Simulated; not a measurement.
# Alloy of KTaO3 and KNbO3 (6 of 8 Ta sites exchanged), 40 atoms

Wanted: the relaxed alloy cell and its gap (PBEsol and HSE06).

All numbers are computed with an electronic-structure code (PAW, plane waves).

**1. Starting point**

40 atoms (8 K, 2 Ta, 6 Nb, 24 O); a = 7.972 Å, b = 7.972 Å, c = 7.972 Å, α = 90.00°, β = 90.00°, γ = 90.00°. All atoms were shaken off their sites by about 0.02 Å along each axis.

Steps to follow: (2) PBEsol cell relaxation at the single k point (¼, ¼, ¼), on 1 × NVIDIA H100 80GB HBM3 with 2 threads of AMD EPYC 7R13; (3) HSE06 single point at the Γ point alone, on 1 × NVIDIA H100 80GB HBM3 with 2 threads of AMD EPYC 7R13.

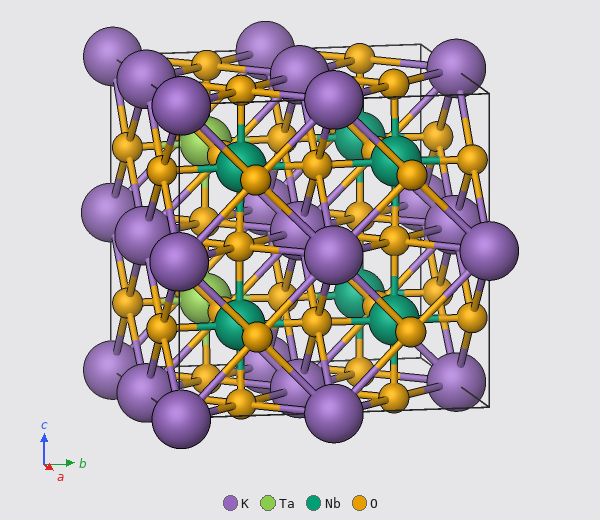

The starting cell, seen slightly off an axis (potassium purple, tantalum green, niobium teal, oxygen amber). Atoms on faces are repeated.

**2. Relaxing cell and atoms with PBEsol**

Contents of in.yaml:

```yaml
crystal:
  lattice:
    - [7.972439, 0.000000, 0.000000]
    - [0.000000, 7.972439, 0.000000]
    - [0.000000, 0.000000, 7.972439]
  atoms:
    - { symbol: K, position: [0.004626, 0.005957, 0.996529] }
    - { symbol: K, position: [0.998296, 0.000462, 0.497944] }
    - { symbol: K, position: [0.000581, 0.498978, 0.997476] }
    - { symbol: K, position: [0.999819, 0.498603, 0.502113] }
    - { symbol: K, position: [0.503869, 0.003496, 0.002168] }
    - { symbol: K, position: [0.501422, 0.997054, 0.503459] }
    - { symbol: K, position: [0.503954, 0.498018, 0.999223] }
    - { symbol: K, position: [0.497981, 0.499892, 0.500914] }
    - { symbol: Ta, position: [0.250121, 0.250557, 0.252830] }
    - { symbol: Ta, position: [0.249772, 0.251868, 0.752418] }
    - { symbol: Nb, position: [0.247720, 0.747122, 0.249164] }
    - { symbol: Nb, position: [0.247397, 0.749078, 0.751356] }
    - { symbol: Nb, position: [0.744097, 0.252465, 0.248696] }
    - { symbol: Nb, position: [0.748376, 0.255595, 0.752766] }
    - { symbol: Nb, position: [0.748665, 0.748219, 0.247820] }
    - { symbol: Nb, position: [0.744863, 0.755707, 0.753439] }
    - { symbol: O, position: [0.253463, 0.253832, 0.998594] }
    - { symbol: O, position: [0.252128, 0.247028, 0.499727] }
    - { symbol: O, position: [0.247859, 0.748492, 0.002366] }
    - { symbol: O, position: [0.251032, 0.748266, 0.498502] }
    - { symbol: O, position: [0.756851, 0.253294, 0.998346] }
    - { symbol: O, position: [0.749052, 0.249013, 0.499947] }
    - { symbol: O, position: [0.746657, 0.748129, 0.998862] }
    - { symbol: O, position: [0.755463, 0.749144, 0.501413] }
    - { symbol: O, position: [0.999549, 0.252065, 0.249807] }
    - { symbol: O, position: [0.998088, 0.247374, 0.750410] }
    - { symbol: O, position: [0.994170, 0.748161, 0.248230] }
    - { symbol: O, position: [0.000737, 0.750618, 0.749004] }
    - { symbol: O, position: [0.496992, 0.252859, 0.250818] }
    - { symbol: O, position: [0.498524, 0.250374, 0.749223] }
    - { symbol: O, position: [0.496001, 0.751404, 0.251970] }
    - { symbol: O, position: [0.495491, 0.748396, 0.745438] }
    - { symbol: O, position: [0.253813, 0.998933, 0.249539] }
    - { symbol: O, position: [0.247891, 0.999697, 0.744738] }
    - { symbol: O, position: [0.248312, 0.500505, 0.248821] }
    - { symbol: O, position: [0.251122, 0.498192, 0.756318] }
    - { symbol: O, position: [0.747191, 0.999990, 0.245956] }
    - { symbol: O, position: [0.750762, 0.999993, 0.749589] }
    - { symbol: O, position: [0.754848, 0.497198, 0.250403] }
    - { symbol: O, position: [0.748787, 0.499809, 0.749682] }
  symmetry: { detect: false }
kpoints:
  mp_grid: { grid: [1, 1, 1], shift: [0.25, 0.25, 0.25] }
hamiltonian:
  xc: pbesol
scf:
  occupations: { method: fermi_dirac, width: 0.01 }
relax:
  f_tol: 0.03
  max_steps: 80
  escape_saddle: false
  adjacent_minimum: "off"
  cell: { fix: [shape] }
output:
  forces: true
  eigenvalues: true
  populations: true
```

Started as:

```
$ dft run in.yaml --threads 2 --pin off --max-ram 19000MiB --runs-dir r --events-out ev --progress --plain --backend cuda --devices 0, --max-vram 18GiB
```

The program printed:

```text
Pseudopotentials: kind: paw
Functional definition: PBEsol
  exchange = pbesol_x
  correlation = pbesol_c
Crystal: 40 atoms, lattice volume = 506.726 Å³
Basis set: ecut = 420 eV, 9843 PW (Γ), exchange–correlation on 108×108×108 points (8 copies of the dense FFT grid, shifted against one another)
Bands: 200, of which v1, the nominal top of the filled ones, is band 160 counted from 1 (159 counted from 0)
Symmetry: 1 space group operations
k-points: 1
Non-local potential: K, projectors of the file, l = 0: 3, l = 1: 2, l = 2: 2
Non-local potential: Ta, projectors of the file, l = 0: 3, l = 1: 2, l = 2: 2, l = 3: 1
Non-local potential: Nb, projectors of the file, l = 0: 3, l = 1: 2, l = 2: 2, l = 3: 1
Non-local potential: O, projectors of the file, l = 0: 2, l = 1: 2, l = 2: 1
PAW form: soft (Blöchl's): semilocal exchange-correlation on the pseudo side does not see the compensation charge
PAW frozen core: K, regenerated for the run's functional, and the local potential with it (the file was generated under x = pbe(κ = 0.804, μ = 0.2195149727645171), c = pbe(β = 0.06672455060314922))
PAW frozen core: Ta, regenerated for the run's functional, and the local potential with it (the file was generated under x = pbe(κ = 0.804, μ = 0.2195149727645171), c = pbe(β = 0.06672455060314922))
PAW frozen core: Nb, regenerated for the run's functional, and the local potential with it (the file was generated under x = pbe(κ = 0.804, μ = 0.2195149727645171), c = pbe(β = 0.06672455060314922))
PAW frozen core: O, regenerated for the run's functional, and the local potential with it (the file was generated under x = pbe(κ = 0.804, μ = 0.2195149727645171), c = pbe(β = 0.06672455060314922))
PAW one-centre angular grid: K, 110 points (default); XC on 64 Gauss nodes
PAW one-centre angular grid: Ta, 590 points (default); XC on 64 Gauss nodes
PAW one-centre angular grid: Nb, 590 points (default); XC on 64 Gauss nodes
PAW one-centre angular grid: O, 110 points (default); XC on 64 Gauss nodes
Initial density: superposition of atomic densities (neutral atoms: chi_scale 0, normalization atom), corrected by the library's trained network
Initial wavefunctions: pseudopotential atomic-orbital guess
Functional: x = pbesol(κ = 0.804, μ = 0.12345679012345678), c = pbesol(β = 0.046)
SCF iter   1: F=—  HF=-72218.183667 eV  |F-HF|=—  |Δ(HF+E_count)|=         —  Δρ=1.75e-2  dr2=1.34e0  ethr=1.77e-3  ⟨swp⟩=6.0  Hψ=826  notcnv=0  defer=1
preconditioner: auto → Resta (q_TF=auto, 2.527 Å⁻¹)  ε∞=5.3  [insulator: Δε(μ)=2.321 eV  Ē_g=12.362 eV  σ=0.010 eV  W_gap=1.00  n_scr=146 (ndim 8)  ℏωp=25.6 eV  f_vac=0.015  D(μ)=0.00/eV (n_scr^D=0)  ε∞_Penn≈5.3]
SCF iter   2: F=—  HF=-72217.916167 eV  |F-HF|=—  |Δ(HF+E_count)|=   2.67e-1  Δρ=5.70e-3  dr2=1.50e-1  ethr=4.17e-4  ⟨swp⟩=2.0  Hψ=344  notcnv=0  defer=34
SCF iter   3: F=—  HF=-72217.888090 eV  |F-HF|=—  |Δ(HF+E_count)|=   2.81e-2  Δρ=1.63e-3  dr2=1.07e-2  ethr=4.69e-5  ⟨swp⟩=2.0  Hψ=244  notcnv=0  defer=34
SCF iter   4: F=—  HF=-72217.887819 eV  |F-HF|=—  |Δ(HF+E_count)|=   2.71e-4  Δρ=6.54e-4  dr2=1.95e-3  ethr=3.36e-6  ⟨swp⟩=2.0  Hψ=318  notcnv=0  defer=34
SCF iter   5: F=—  HF=-72217.888117 eV  |F-HF|=—  |Δ(HF+E_count)|=   2.97e-4  Δρ=2.31e-4  dr2=2.45e-4  ethr=6.11e-7  ⟨swp⟩=2.0  Hψ=286  notcnv=0  defer=34
SCF iter   6: F=—  HF=-72217.886625 eV  |F-HF|=—  |Δ(HF+E_count)|=   1.49e-3  Δρ=7.61e-5  dr2=3.08e-5  ethr=7.67e-8  ⟨swp⟩=2.0  Hψ=268  notcnv=0  defer=34
SCF iter   7: F=—  HF=-72217.891071 eV  |F-HF|=—  |Δ(HF+E_count)|=   4.45e-3  Δρ=4.46e-5  dr2=9.94e-6  ethr=9.63e-9  ⟨swp⟩=3.0  Hψ=322  notcnv=0  defer=34
SCF iter   8: F=—  HF=-72217.891073 eV  |F-HF|=—  |Δ(HF+E_count)|=   1.11e-6  Δρ=1.55e-5  dr2=1.17e-6  ethr=3.11e-9  ⟨swp⟩=2.0  Hψ=284  notcnv=0  defer=34
SCF iter   9: F=—  HF=-72217.891073 eV  |F-HF|=—  |Δ(HF+E_count)|=   5.11e-7  Δρ=5.40e-6  dr2=1.45e-7  ethr=3.67e-10  ⟨swp⟩=2.0  Hψ=265  notcnv=0  defer=34
SCF iter  10: F=-72217.891073 eV  HF=-72217.891073 eV  |F-HF|=2.58e-8  |Δ(HF+E_count)|=   3.39e-9  Δρ=3.18e-6  dr2=4.20e-8  ethr=3.13e-11  ⟨swp⟩=11.0  Hψ=879  notcnv=0
SCF 1 converged in 10 iterations: F = -72217.891073 eV  dr2 = 4.20e-8
relax step   1: F+E_penalty+E_count = -72217.89107304 eV  Δ(F+E_penalty+E_count) = +0.000e0 eV  max|allowed force component| = 1.083e0 eV/Å  Δτ_max = 0.0000 Å  P = +0.141 GPa  Ω = 506.726 Å³  fix = [alpha, beta, gamma, b/a, c/a]  reactions: b/a +0.058, c/a -0.037 GPa; alpha +0.570, beta +0.574, gamma +0.531 GPa/rad  (10 SCF iters, dr2 threshold 1.00e-7 eV, accepted)
[... from here on, the SCF cycles and remarks between the steps are left out ...]
relax step   2: F+E_penalty+E_count = -72218.01039035 eV  Δ(F+E_penalty+E_count) = -1.193e-1 eV  max|allowed force component| = 4.420e-1 eV/Å  Δτ_max = 0.1387 Å  P = -0.028 GPa  Ω = 507.146 Å³  energy of the carried Pulay correction = -1.563e-3 eV  fix = [alpha, beta, gamma, b/a, c/a]  reactions: b/a +0.077, c/a -0.049 GPa; alpha +0.557, beta +0.546, gamma +0.530 GPa/rad  (8 SCF iters, dr2 thresho [...]
relax step   3: F+E_penalty+E_count = -72218.13401187 eV  Δ(F+E_penalty+E_count) = -1.236e-1 eV  max|allowed force component| = 1.700e-1 eV/Å  Δτ_max = 0.0862 Å  P = +0.008 GPa  Ω = 506.869 Å³  energy of the carried Pulay correction = -5.320e-4 eV  fix = [alpha, beta, gamma, b/a, c/a]  reactions: b/a +0.075, c/a -0.056 GPa; alpha +0.545, beta +0.551, gamma +0.543 GPa/rad  (7 SCF iters, dr2 thresho [...]
relax step   4: F+E_penalty+E_count = -72218.15042861 eV  Δ(F+E_penalty+E_count) = -1.642e-2 eV  max|allowed force component| = 2.044e-1 eV/Å  Δτ_max = 0.0379 Å  P = -0.315 GPa  Ω = 508.219 Å³  energy of the carried Pulay correction = -5.557e-3 eV  fix = [alpha, beta, gamma, b/a, c/a]  reactions: b/a +0.039, c/a -0.063 GPa; alpha +0.505, beta +0.528, gamma +0.522 GPa/rad  (7 SCF iters, dr2 thresho [...]
relax step   5: F+E_penalty+E_count = -72218.16340244 eV  Δ(F+E_penalty+E_count) = -1.297e-2 eV  max|allowed force component| = 1.594e-1 eV/Å  Δτ_max = 0.0114 Å  P = -0.003 GPa  Ω = 507.440 Å³  energy of the carried Pulay correction = -2.659e-3 eV  fix = [alpha, beta, gamma, b/a, c/a]  reactions: b/a +0.040, c/a -0.068 GPa; alpha +0.501, beta +0.529, gamma +0.527 GPa/rad  (6 SCF iters, dr2 thresho [...]
relax step   6: F+E_penalty+E_count = -72218.20837634 eV  Δ(F+E_penalty+E_count) = -4.497e-2 eV  max|allowed force component| = 2.209e-1 eV/Å  Δτ_max = 0.0492 Å  P = -0.806 GPa  Ω = 510.577 Å³  energy of the carried Pulay correction = -1.430e-2 eV  fix = [alpha, beta, gamma, b/a, c/a]  reactions: b/a +0.196, c/a +0.154 GPa; alpha +0.385, beta +0.427, gamma +0.422 GPa/rad  (7 SCF iters, dr2 thresho [...]
relax step   7: F+E_penalty+E_count = -72218.07650178 eV  Δ(F+E_penalty+E_count) = +1.319e-1 eV  max|allowed force component| = 5.470e-1 eV/Å  Δτ_max = 0.1355 Å  P = +0.956 GPa  Ω = 514.900 Å³  energy of the carried Pulay correction = -3.023e-2 eV  fix = [alpha, beta, gamma, b/a, c/a]  (8 SCF iters, dr2 threshold 3.05e-6 eV, rejected (line search))
relax step   8: F+E_penalty+E_count = -72218.25640125 eV  Δ(F+E_penalty+E_count) = -4.802e-2 eV  max|allowed force component| = 2.124e-1 eV/Å  Δτ_max = 0.0230 Å  P = +0.018 GPa  Ω = 509.333 Å³  energy of the carried Pulay correction = -9.694e-3 eV  fix = [alpha, beta, gamma, b/a, c/a]  reactions: b/a +0.183, c/a +0.195 GPa; alpha +0.339, beta +0.376, gamma +0.378 GPa/rad  (13 SCF iters, accepted) [...]
relax step   9: F+E_penalty+E_count = -72218.28231866 eV  Δ(F+E_penalty+E_count) = -2.592e-2 eV  max|allowed force component| = 1.030e-1 eV/Å  Δτ_max = 0.0697 Å  P = -0.005 GPa  Ω = 511.783 Å³  energy of the carried Pulay correction = -1.876e-2 eV  fix = [alpha, beta, gamma, b/a, c/a]  reactions: b/a -0.194, c/a -0.140 GPa; alpha +0.252, beta +0.226, gamma +0.233 GPa/rad  (7 SCF iters, dr2 thresho [...]
relax step  10: F+E_penalty+E_count = -72218.28857697 eV  Δ(F+E_penalty+E_count) = -6.258e-3 eV  max|allowed force component| = 9.543e-3 eV/Å  Δτ_max = 0.0095 Å  P = -0.004 GPa  Ω = 511.347 Å³  energy of the carried Pulay correction = -1.715e-2 eV  fix = [alpha, beta, gamma, b/a, c/a]  reactions: b/a -0.058, c/a +0.038 GPa; alpha +0.257, beta +0.254, gamma +0.263 GPa/rad  (6 SCF iters, dr2 thresho [...]
relax step  11: F+E_penalty+E_count = -72218.30476006 eV  Δ(F+E_penalty+E_count) = -1.618e-2 eV  max|allowed force component| = 9.566e-3 eV/Å  Δτ_max = 0.0000 Å  P = +0.055 GPa  Ω = 511.347 Å³  fix = [alpha, beta, gamma, b/a, c/a]  reactions: b/a -0.058, c/a +0.038 GPa; alpha +0.263, beta +0.260, gamma +0.269 GPa/rad  stress off target by 5.50e-2 GPa on what of the cell is left free  SCF on the ba [...]
relax step  12: F+E_penalty+E_count = -72218.30424727 eV  Δ(F+E_penalty+E_count) = +5.128e-4 eV  max|allowed force component| = 1.251e-3 eV/Å  Δτ_max = 0.0012 Å  P = +0.001 GPa  Ω = 511.509 Å³  energy of the carried Pulay correction = -6.012e-4 eV  fix = [alpha, beta, gamma, b/a, c/a]  reactions: b/a -0.029, c/a +0.051 GPa; alpha +0.261, beta +0.261, gamma +0.269 GPa/rad  (7 SCF iters, dr2 thresho [...]
relax step  13: F+E_penalty+E_count = -72218.30424727 eV  Δ(F+E_penalty+E_count) = +1.673e-9 eV  max|allowed force component| = 1.251e-3 eV/Å  Δτ_max = 0.0000 Å  P = +0.002 GPa  Ω = 511.509 Å³  fix = [alpha, beta, gamma, b/a, c/a]  reactions: b/a -0.029, c/a +0.051 GPa; alpha +0.261, beta +0.261, gamma +0.269 GPa/rad  stress off target by 1.52e-3 GPa on what of the cell is left free  SCF on the ba [...]
SCF converged after 5 iterations
Free energy (F): -72218.304247 eV
Harris-Foulkes:  -72218.304247 eV  (|F-HF|=5.82e-11)
Internal energy: -72218.304247 eV  (E = F + TS)
E sigma→0 (E₀):  -72218.304247 eV
Fermi energy:    9.639790 eV
--- Per-component energies (eV) ---
  E_band       = -1859.877130
  E_kinetic    = 9327.633713
  E_local      = -18761.715753  (includes V_loc(G=0)·N_el)
  E_nonlocal   = 1995.651635
  E_hartree    = 6392.849033
  E_xc         = -4305.295971
  E_vxc        = -5246.471260  (∫ρ·V_xc dr)
  E_paw        = -44390.738202  (= ΣΔE_a)
  E_vpaw       = -1960.732891  (= ΣTr[D̂ρ^β])
  E_aug_tail   = 0.059132  (compensation charges beyond the density's cutoff)
  E_ewald      = -22480.017373
  E_core_change = 3.269538  (= ΣΔE_core)
  E_smearing   = -0.000000  (= −TS)
  E_closure    = 0.000000  (closes the sum)
  Σ components = -72218.304247   (vs F -72218.304247, Δ=0.00e0)
--- Forces (eV/Å), atoms counted from 1 ---
  atom   1  K     -0.00033817     0.00009703     0.00009400
  atom   2  K     -0.00083170     0.00027806     0.00023964
[... 4 atoms left out ...]
  atom   7  K      0.00015830     0.00092441    -0.00000234
[... 2 atoms left out ...]
  atom  10  Ta    -0.00100761    -0.00026548     0.00084788
  atom  11  Nb    -0.00101064     0.00038240     0.00060237
  atom  12  Nb    -0.00125217     0.00077221     0.00026752
[... 12 atoms left out ...]
  atom  25  O      0.00110841    -0.00024161     0.00010439
[... 6 atoms left out ...]
  atom  32  O      0.00082587    -0.00029714    -0.00021457
[... 3 atoms left out ...]
  atom  36  O      0.00040455    -0.00101712    -0.00031427
[... 4 atoms left out ...]
  max |Σ_I F_I| component: 3.12e-5 eV/Å
--- Stress (GPa, compression-positive) ---
       -0.020377      -0.268869      -0.260521
       -0.268869      -0.027841      -0.260714
       -0.260521      -0.260714       0.052770
  P = ⅓ Tr σ = 0.0015 GPa (0.015 kbar)
--- Band table (eV) ---
  k-point 0: bands = [... 148 lower levels ..., "7.2815", "7.2869", "7.3081", "7.3094", "7.3278", "7.4002", "7.9745", "7.9844", "8.0563", "8.0643", "8.0707", "8.1475", "11.1380", "11.1448", "11.1497", "11.2239", "11.2498", "11.2832", "12.4107", "12.4183", "12.4241", "12.4289", "12.5502", "12.5662", ... 28 higher levels ...]
--- Relaxed structure (11 steps of the walk, 10 accepted, 2 SCFs on fresh bases) ---
  F+E_penalty+E_count = -72218.30424727 eV   max|allowed force component| = 1.251e-3 eV/Å   (the final SCF, on the basis selected at the relaxed cell)
  cell:  # Å, volume = 511.5089 Å³
    - [7.99744145171886, 1.6238412769317282e-112, 8.89515575176814e-113]
    - [1.6238412769317282e-112, 7.99744145171886, 8.279963590406197e-112]
    - [8.89515575176814e-113, 8.279963590406197e-112, 7.99744145171886]
  atoms:
    - { symbol: K, position: [0.002587702308878492, 0.0030618744705775275, 1.0031357070016833] }
    - { symbol: K, position: [1.002606829035056, 0.0030546976483030435, 0.5031325126302616] }
[... 38 atoms left out; the next input holds them all, rounded ...]
--- Löwdin populations: 40 sites ---
  site symbol       q [e]
     0      K      8.2006
     1      K      8.2006
[... 38 atoms left out ...]
  spilling = 0.005220 (of n_electrons = 320.000000)
```

It took 87 s on 1 × NVIDIA H100 80GB HBM3 with 2 threads of AMD EPYC 7R13, shared host; peak host memory 1.3 GiB.

Step by step (solves on a freshly chosen basis count as rows, and their energies jump a little):

```csv
accepted step,energy change (eV),largest force component (eV/Å),SCF cycles,pressure (GPa)
1,0.000,1.083,10,0.14
2,-0.119,0.442,8,-0.03
3,-0.243,0.170,7,0.01
4,-0.259,0.204,7,-0.32
5,-0.272,0.159,6,0.00
6,-0.317,0.221,7,-0.81
7,-0.365,0.212,13,0.02
8,-0.391,0.103,7,-0.01
9,-0.398,0.010,6,0.00
10,-0.414,0.010,7,0.05
11,-0.413,0.001,7,0.00
12,-0.413,0.001,5,0.00
```

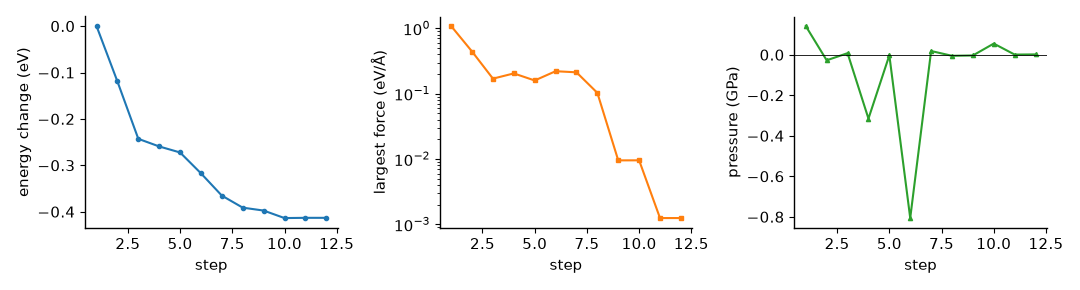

Energy, largest force component and pressure along the relaxation.

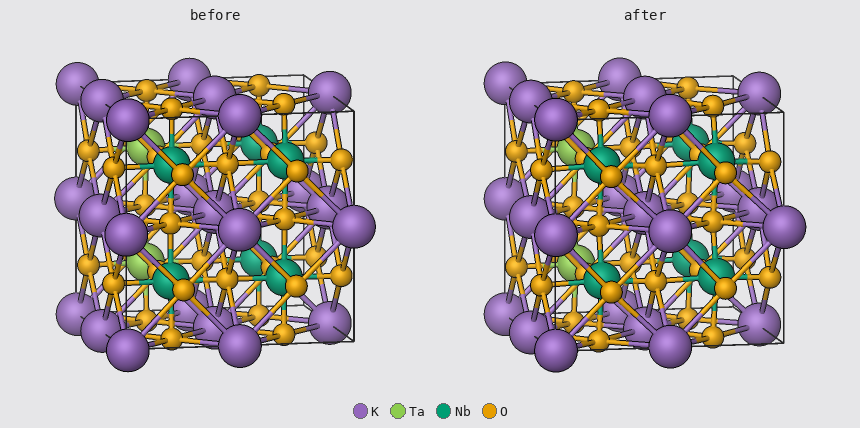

The cell before and after the relaxation.

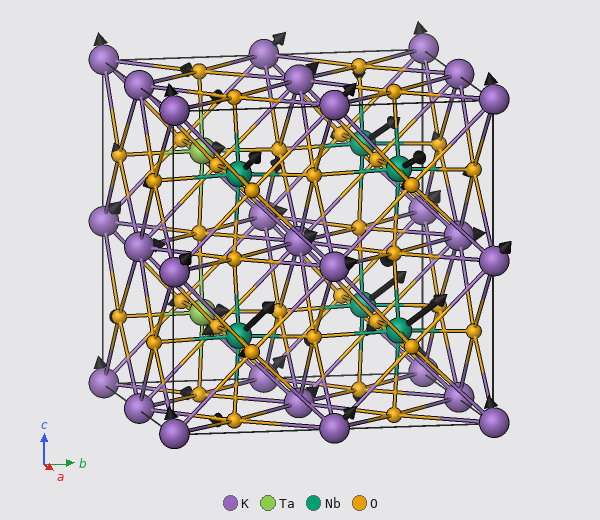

The relaxed cell; black arrows show the larger shifts of the atoms, drawn 10 times longer.

|  | before | after | change |
| --- | --- | --- | --- |
| a (Å) | 7.972 | 7.997 | +0.31 % |
| b (Å) | 7.972 | 7.997 | +0.31 % |
| c (Å) | 7.972 | 7.997 | +0.31 % |
| volume (Å³/atom) | 12.668 | 12.788 | +0.94 % |

Bond lengths by pair after relaxation (within a distance cut, which drops stretched bonds):

```csv
pair,count,mean (Å),spread (Å),least,most
K–O,96,2.829,0.052,2.750,2.905
Nb–O,36,2.004,0.099,1.897,2.110
O–Ta,12,2.001,0.065,1.928,2.074
```

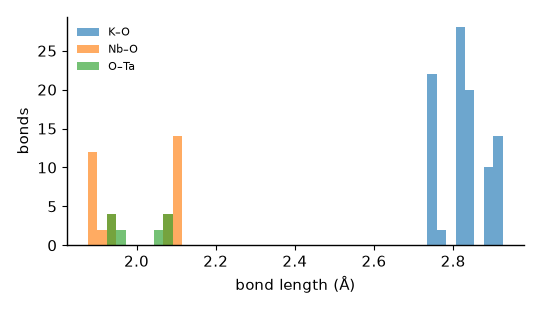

Spread of the bond lengths.

Spacing of the frontier levels at the single k point (¼, ¼, ¼): 2.99 eV (8.148 to 11.138 eV).

[end of part 1 of 2]
